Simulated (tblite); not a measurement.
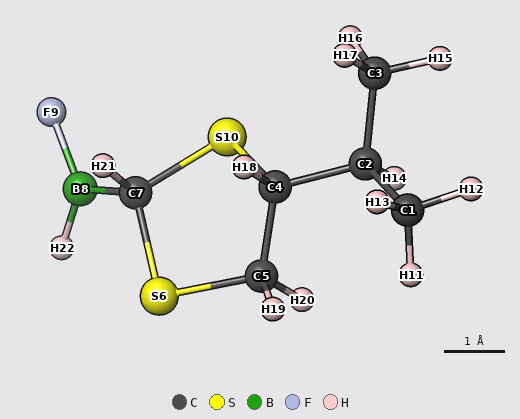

Figure 1. The input geometry (ball-and-stick view, seen at a tilt; atoms are numbered from 1 in the order of the input). Bond lengths as drawn: B–C 1.59 Å, B–F 1.45 Å, B–H 1.18 Å, C–C 1.52 to 1.56 Å, C–H 1.10 to 1.12 Å and C–S 1.81 to 1.82 Å.

**C₆H₁₂BFS₂: geometry relaxation (part 1 of 4)**

The run: geometry relaxation of C₆H₁₂BFS₂. Method and program: GFN2-xTB geometry optimisation, gas phase (tblite 0.8.0).

It belongs to a series of runs on one base structure; here: H on C replaced by iPr.

## The input
```
{"job": {"kind": "relax", "xc": "GFN2-xTB", "basis": "xTB"}, "charge": 0, "multiplicity": 1}
C     -2.418700     0.970400     0.373700
C     -1.505700    -0.078400    -0.261700
C     -2.016000    -1.488100     0.107800
C     -0.028000     0.104000     0.198900
C      0.518000     1.493400    -0.073700
S      2.330100     1.520000     0.072000
C      2.526800    -0.287000     0.085200
B      3.832800    -0.705100    -0.717000
F      4.214800    -2.104000    -0.797300
S      1.065600    -1.070000    -0.650400
H     -2.182800     1.985100    -0.005300
H     -3.489000     0.770300     0.101800
H     -2.343000     0.966000     1.492200
H     -1.546200     0.030200    -1.360600
H     -3.088000    -1.583700    -0.209900
H     -1.447100    -2.269900    -0.407800
H     -1.959600    -1.656100     1.203300
H      0.040100    -0.101500     1.301800
H      0.096800     2.235400     0.639700
H      0.262200     1.806100    -1.109600
H      2.624700    -0.627400     1.143800
H      4.502000     0.109400    -1.242100
```

The first line tells a small driver script what to run in tblite; the rest is the geometry in Å.

Machine: 1 CPU thread, shared host.

Run as:
```bash
OMP_NUM_THREADS=1 python <driver script> task.json out
```

## The program's output
```
step      E/eV     max force
  0    -855.82165    3.616
  1    -856.17608    1.934
  2    -856.24164    2.204
  3    -856.28090    0.345
  4    -856.28905    0.297
  5    -856.29680    0.281
  6    -856.30076    0.228
  7    -856.30595    0.157
  8    -856.30819    0.144
  9    -856.30971    0.093
 10    -856.31070    0.079
 11    -856.31186    0.088
 12    -856.31316    0.113
 13    -856.31461    0.107
 14    -856.31594    0.092
 15    -856.31707    0.100
 16    -856.31820    0.103
 17    -856.31955    0.095
 18    -856.32087    0.082
 19    -856.32195    0.072
 20    -856.32290    0.076
 21    -856.32403    0.092
 22    -856.32551    0.104
 23    -856.32720    0.112
 24    -856.32889    0.098
 25    -856.33066    0.109
 26    -856.33279    0.135
 27    -856.33513    0.112
 28    -856.33726    0.103
 29    -856.33913    0.126
 30    -856.34106    0.133
 31    -856.34333    0.149
 32    -856.34524    0.150
 33    -856.34607    0.165
 34    -856.34803    0.091
 35    -856.34937    0.097
 36    -856.35092    0.109
 37    -856.35256    0.096
 38    -856.35418    0.081
 39    -856.35560    0.074
 40    -856.35694    0.070
 41    -856.35836    0.079
 42    -856.35876    0.169
 43    -856.36008    0.084
 44    -856.36071    0.059
 45    -856.36158    0.054
 46    -856.36249    0.085
 47    -856.36398    0.130
 48    -856.36568    0.139
 49    -856.36755    0.117
 50    -856.36921    0.087
 51    -856.37085    0.094
 52    -856.37261    0.107
 53    -856.37294    0.320
 54    -856.37575    0.110
 55    -856.37735    0.095
 56    -856.37952    0.127
 57    -856.38052    0.083
 58    -856.38143    0.084
 59    -856.38214    0.065
 60    -856.38289    0.087
 61    -856.38372    0.079
 62    -856.38459    0.100
 63    -856.38530    0.083
 64    -856.38557    0.178
 65    -856.38641    0.075
 66    -856.38700    0.050
 67    -856.38782    0.046
 68    -856.38829    0.072
 69    -856.38863    0.076
 70    -856.38900    0.052
 71    -856.38930    0.036
 72    -856.38957    0.031
 73    -856.38989    0.045
 74    -856.39026    0.074
 75    -856.39060    0.077
 76    -856.39114    0.068
 77    -856.39183    0.049
 78    -856.39247    0.064
 79    -856.39315    0.080
 80    -856.39386    0.087
 81    -856.39456    0.102
 82    -856.39499    0.106
 83    -856.39579    0.118
 84    -856.39656    0.075
 85    -856.39771    0.078
 86    -856.39813    0.037
 87    -856.39850    0.077
 88    -856.39885    0.038
 89    -856.39922    0.034
 90    -856.39973    0.047
 91    -856.39997    0.049
 92    -856.40039    0.041
 93    -856.40070    0.036
 94    -856.40099    0.045
 95    -856.40118    0.048
 96    -856.40134    0.026
 97    -856.40148    0.023
 98    -856.40158    0.021
 99    -856.40180    0.023
100    -856.40201    0.030
101    -856.40227    0.035
102    -856.40250    0.034
103    -856.40274    0.030
104    -856.40297    0.030
105    -856.40317    0.029
106    -856.40336    0.030
107    -856.40356    0.030
108    -856.40381    0.030
109    -856.40408    0.034
110    -856.40437    0.042
111    -856.40464    0.037
112    -856.40492    0.034
113    -856.40521    0.033
114    -856.40553    0.044
115    -856.40588    0.050
116    -856.40630    0.045
117    -856.40682    0.049
118    -856.40747    0.063
119    -856.40811    0.065
120    -856.40861    0.125
121    -856.40925    0.062
122    -856.40996    0.050
123    -856.41099    0.086
124    -856.41211    0.099
125    -856.41297    0.096
126    -856.41355    0.077
127    -856.41428    0.060
128    -856.41494    0.054
129    -856.41567    0.073
130    -856.41716    0.085
131    -856.41847    0.104
132    -856.42013    0.084
133    -856.42036    0.148
134    -856.42262    0.097
135    -856.42394    0.091
136    -856.42525    0.086
137    -856.42692    0.125
138    -856.42758    0.083
139    -856.42827    0.061
140    -856.42937    0.052
141    -856.42991    0.049
142    -856.43082    0.060
143    -856.43138    0.061
144    -856.43189    0.050
145    -856.43239    0.056
146    -856.43308    0.071
147    -856.43404    0.078
148    -856.43533    0.087
149    -856.43710    0.126
150    -856.43959    0.137
151    -856.44282    0.138
152    -856.44558    0.119
153    -856.44779    0.102
154    -856.44949    0.076
155    -856.45130    0.068
156    -856.45254    0.075
157    -856.45365    0.073
158    -856.45440    0.074
159    -856.45505    0.055
160    -856.45571    0.048
161    -856.45639    0.053
162    -856.45703    0.050
163    -856.45766    0.053
164    -856.45826    0.048
165    -856.45883    0.069
166    -856.45942    0.051
167    -856.46001    0.050
168    -856.46027    0.031
169    -856.46045    0.026
170    -856.46056    0.024
171    -856.46070    0.025
172    -856.46086    0.028
173    -856.46101    0.025
174    -856.46115    0.026
175    -856.46130    0.034
176    -856.46150    0.038
177    -856.46174    0.037
178    -856.46199    0.033
179    -856.46222    0.032
180    -856.46246    0.032
181    -856.46274    0.038
182    -856.46305    0.042
183    -856.46336    0.049
184    -856.46365    0.049
185    -856.46392    0.062
186    -856.46415    0.054
187    -856.46431    0.042
188    -856.46446    0.030
189    -856.46463    0.029
190    -856.46485    0.035
191    -856.46510    0.042
192    -856.46535    0.040
193    -856.46560    0.037
194    -856.46586    0.037
195    -856.46613    0.042
196    -856.46635    0.043
197    -856.46652    0.042
198    -856.46666    0.044
199    -856.46680    0.036
200    -856.46694    0.033
201    -856.46708    0.024
202    -856.46720    0.022
203    -856.46733    0.024
204    -856.46750    0.035
205    -856.46770    0.046
206    -856.46792    0.037
207    -856.46815    0.038
208    -856.46839    0.036
209    -856.46859    0.036
210    -856.46875    0.036
211    -856.46886    0.024
212    -856.46894    0.019
213    -856.46902    0.018
214    -856.46912    0.026
215    -856.46921    0.019
216    -856.46927    0.015
217    -856.46931    0.011
218    -856.46934    0.006
```

## Trajectory as extended XYZ (Å, eV, eV/Å), 37 of the 219 frames kept, from step=0 to step=218
```
22
Properties=species:S:1:pos:R:3:forces:R:3 step=0 energy=-855.82165
C    -2.4187    0.9704    0.3737   -0.6470   0.4570   0.2720
C    -1.5057   -0.0784   -0.2617    0.1900  -0.3060   0.2040
C    -2.0160   -1.4881    0.1078   -0.5820   0.0400   0.0050
C    -0.0280    0.1040    0.1989   -0.8820   0.0300   0.7770
C     0.5180    1.4934   -0.0737   -0.7490   0.6390  -0.2680
S     2.3301    1.5200    0.0720   -0.1130   0.2220   0.1510
C     2.5268   -0.2870    0.0852    1.0460  -0.8650   0.2640
B     3.8328   -0.7051   -0.7170    0.7970  -2.7580  -0.1930
F     4.2148   -2.1040   -0.7973   -0.9290   3.4870   0.2370
S     1.0656   -1.0700   -0.6504   -0.0290  -0.0870  -0.0550
H    -2.1828    1.9851   -0.0053   -0.1030  -0.5790   0.3390
H    -3.4890    0.7703    0.1018    0.9820   0.0930   0.2710
H    -2.3430    0.9660    1.4922   -0.0190  -0.0060  -1.0230
H    -1.5462    0.0302   -1.3606    0.0810  -0.0240   0.3320
H    -3.0880   -1.5837   -0.2099    0.9570   0.0700   0.3350
H    -1.4471   -2.2699   -0.4078   -0.0780   0.2650   0.1980
H    -1.9596   -1.6561    1.2033   -0.0260   0.1210  -0.7130
H     0.0401   -0.1015    1.3018   -0.0490   0.0460  -0.7500
H     0.0968    2.2354    0.6397    0.3140  -0.4300  -0.4290
H     0.2622    1.8061   -1.1096    0.1420  -0.1260   0.5250
H     2.6247   -0.6274    1.1438   -0.3150   0.2040  -0.4730
H     4.5020    0.1094   -1.2421    0.0100  -0.4930  -0.0050
22
Properties=species:S:1:pos:R:3:forces:R:3 step=6 energy=-856.30076
C    -2.4231    0.9734    0.3708   -0.0530   0.0630   0.0470
C    -1.5110   -0.0826   -0.2479    0.0580  -0.0010  -0.0210
C    -2.0188   -1.4780    0.1049   -0.0300  -0.0440   0.0270
C    -0.0628    0.1112    0.2123    0.0570  -0.0450   0.0430
C     0.4889    1.4937   -0.0789   -0.0100   0.0630  -0.0120
S     2.3148    1.5061    0.0870   -0.0420   0.0480   0.0680
C     2.5607   -0.3194    0.0825   -0.1410   0.0590   0.0640
B     3.8521   -0.7360   -0.7209    0.0220  -0.0500  -0.0060
F     4.1929   -1.9970   -0.7891    0.0270  -0.0070   0.0370
S     1.0621   -1.0673   -0.6443   -0.0590  -0.0630  -0.0510
H    -2.1825    1.9692    0.0118    0.0320   0.0350  -0.0120
H    -3.4578    0.7675    0.1112   -0.0210  -0.0300  -0.0280
H    -2.3419    0.9662    1.4543    0.0260  -0.0160   0.0570
H    -1.5364    0.0283   -1.3346    0.0210   0.0130  -0.1000
H    -3.0579   -1.5804   -0.1977   -0.0110   0.0050  -0.0210
H    -1.4438   -2.2504   -0.3976    0.0900   0.0300  -0.0240
H    -1.9612   -1.6493    1.1762    0.0200   0.0170   0.0660
H     0.0314   -0.1039    1.2808   -0.0540  -0.0150   0.0460
H     0.1080    2.2311    0.6258   -0.0040   0.0190  -0.0190
H     0.2605    1.8041   -1.0992   -0.0320  -0.0240  -0.0060
H     2.5990   -0.6249    1.1324   -0.0580  -0.0700   0.0050
H     4.5164    0.0581   -1.2551    0.1620   0.0170  -0.1600
22
Properties=species:S:1:pos:R:3:forces:R:3 step=12 energy=-856.31316
C    -2.4229    0.9771    0.3740    0.0010  -0.0060  -0.0210
C    -1.5109   -0.0789   -0.2511    0.0340   0.0020   0.0230
C    -2.0142   -1.4763    0.1076    0.0170   0.0160  -0.0190
C    -0.0656    0.1101    0.2186    0.0160   0.0020  -0.0080
C     0.4819    1.4955   -0.0764   -0.0090  -0.0050   0.0170
S     2.3036    1.5145    0.1131   -0.0110  -0.1100   0.0230
C     2.5550   -0.3167    0.0792   -0.0380   0.0640  -0.0090
B     3.8581   -0.7288   -0.7276   -0.0340  -0.0420   0.0300
F     4.1982   -1.9925   -0.7681    0.0130   0.0070   0.0430
S     1.0527   -1.0683   -0.6501    0.0320   0.0770  -0.0030
H    -2.1792    1.9732    0.0153   -0.0050   0.0070   0.0180
H    -3.4552    0.7651    0.1080   -0.0190   0.0160   0.0160
H    -2.3371    0.9627    1.4593   -0.0050  -0.0030  -0.0330
H    -1.5285    0.0308   -1.3426   -0.0140   0.0050   0.0580
H    -3.0513   -1.5845   -0.2018    0.0210  -0.0280   0.0000
H    -1.4216   -2.2363   -0.3956    0.0130  -0.0040   0.0200
H    -1.9561   -1.6424    1.1821    0.0010   0.0190  -0.0330
H     0.0169   -0.1085    1.2892   -0.0040   0.0050  -0.0290
H     0.0980    2.2392    0.6196   -0.0330  -0.0010  -0.0100
H     0.2505    1.7936   -1.1007    0.0260  -0.0170   0.0120
H     2.5749   -0.6466    1.1247    0.0350   0.0080  -0.0700
H     4.5425    0.0372   -1.2918   -0.0370  -0.0130  -0.0250
22
Properties=species:S:1:pos:R:3:forces:R:3 step=18 energy=-856.32087
C    -2.4260    0.9809    0.3736    0.0110  -0.0220   0.0170
C    -1.5092   -0.0729   -0.2494   -0.0620   0.0030  -0.0260
C    -2.0011   -1.4745    0.1047    0.0060   0.0080   0.0140
C    -0.0662    0.1134    0.2225   -0.0630   0.0140  -0.0230
C     0.4760    1.4985   -0.0656    0.0090  -0.0120  -0.0140
S     2.2935    1.5136    0.1528    0.0270   0.0520   0.0150
C     2.5483   -0.3072    0.0634    0.0490  -0.0660   0.0030
B     3.8523   -0.7360   -0.7320   -0.0080   0.0300  -0.0380
F     4.2088   -1.9961   -0.7113   -0.0020   0.0240   0.0470
S     1.0491   -1.0411   -0.6776   -0.0240  -0.0110   0.0030
H    -2.1808    1.9809    0.0246   -0.0150  -0.0290  -0.0020
H    -3.4606    0.7731    0.1109    0.0230  -0.0020  -0.0070
H    -2.3376    0.9579    1.4571   -0.0220   0.0160   0.0330
H    -1.5279    0.0397   -1.3380    0.0030   0.0080  -0.0330
H    -3.0331   -1.6042   -0.2119    0.0160  -0.0020  -0.0170
H    -1.3897   -2.2293   -0.3844   -0.0040   0.0120   0.0140
H    -1.9501   -1.6276    1.1803   -0.0120  -0.0270   0.0180
H     0.0094   -0.1132    1.2910    0.0580  -0.0300  -0.0210
H     0.0682    2.2466    0.6113    0.0330   0.0040   0.0100
H     0.2611    1.7762   -1.0981    0.0310   0.0480  -0.0220
H     2.5783   -0.6691    1.0952   -0.0170  -0.0060   0.0510
H     4.5271    0.0098   -1.3343   -0.0390  -0.0140  -0.0230
22
Properties=species:S:1:pos:R:3:forces:R:3 step=24 energy=-856.32889
C    -2.4335    0.9790    0.3830   -0.0150   0.0210  -0.0170
C    -1.5185   -0.0671   -0.2519    0.0480  -0.0010   0.0350
C    -1.9904   -1.4738    0.1068   -0.0060  -0.0200  -0.0160
C    -0.0737    0.1226    0.2095    0.0870  -0.0090  -0.0110
C     0.4784    1.5058   -0.0649    0.0400   0.0300   0.0010
S     2.2917    1.5092    0.2002    0.0030   0.0360  -0.0080
C     2.5412   -0.3101    0.0632    0.0050  -0.0040   0.0160
B     3.8351   -0.7387   -0.7444    0.0340  -0.0080   0.0560
F     4.2272   -1.9834   -0.6244    0.0440   0.0200  -0.0230
S     1.0415   -1.0180   -0.7060    0.0610  -0.0620  -0.0460
H    -2.1881    1.9774    0.0340    0.0040   0.0400   0.0000
H    -3.4657    0.7761    0.1121   -0.0310  -0.0310   0.0120
H    -2.3517    0.9596    1.4684    0.0060  -0.0330  -0.0290
H    -1.5364    0.0526   -1.3422   -0.0540  -0.0220   0.0520
H    -3.0106   -1.6289   -0.2324   -0.0270   0.0050   0.0030
H    -1.3550   -2.2187   -0.3648    0.0160  -0.0190  -0.0180
H    -1.9548   -1.6251    1.1842   -0.0260   0.0250  -0.0150
H     0.0320   -0.1324    1.2689   -0.0500   0.0550   0.0140
H     0.0639    2.2550    0.6063    0.0130   0.0150   0.0050
H     0.2981    1.7921   -1.1026   -0.0150   0.0150   0.0190
H     2.5753   -0.6925    1.0885   -0.0590  -0.0290   0.0030
H     4.4836   -0.0213   -1.4068   -0.0780  -0.0240  -0.0360
22
Properties=species:S:1:pos:R:3:forces:R:3 step=30 energy=-856.34106
C    -2.4420    0.9772    0.3897    0.0080  -0.0130   0.0160
C    -1.5195   -0.0617   -0.2491    0.0420   0.0020  -0.0380
C    -1.9784   -1.4758    0.1054   -0.0080   0.0140   0.0070
C    -0.0629    0.1326    0.1838    0.0020   0.0260   0.0260
C     0.4978    1.5205   -0.0662   -0.0250   0.0030   0.0040
S     2.3040    1.5074    0.2482   -0.0280  -0.1200  -0.0490
C     2.5408   -0.3179    0.0800   -0.0630   0.0470   0.0470
B     3.8260   -0.7427   -0.7352   -0.0130  -0.0730  -0.0010
F     4.2827   -1.9545   -0.5295    0.0830   0.0350  -0.0170
S     1.0592   -1.0025   -0.7481   -0.0430   0.1160   0.0460
H    -2.2026    1.9811    0.0476   -0.0080  -0.0210   0.0130
H    -3.4734    0.7637    0.1179    0.0190  -0.0040  -0.0130
H    -2.3683    0.9492    1.4743    0.0420  -0.0080   0.0190
H    -1.5713    0.0575   -1.3348    0.0410   0.0000  -0.0790
H    -2.9878   -1.6514   -0.2586    0.0130   0.0250  -0.0160
H    -1.3157   -2.2114   -0.3453   -0.0250   0.0060   0.0150
H    -1.9770   -1.6178    1.1840    0.0230   0.0020   0.0090
H     0.0492   -0.1290    1.2416   -0.0180   0.0140  -0.0040
H     0.0756    2.2669    0.6052   -0.0020  -0.0370   0.0090
H     0.3411    1.8294   -1.1016   -0.0040  -0.0400   0.0160
H     2.5332   -0.7315    1.0928   -0.0060   0.0250   0.0120
H     4.3788   -0.0699   -1.5171   -0.0300   0.0000  -0.0200
```

Run time: the GFN2-xTB geometry optimisation behind this (22 atoms in its input) needed 2.3 s of wall time on one thread of Arm Neoverse V1, with a peak memory of 0.18 GiB. The machine was shared with other jobs.
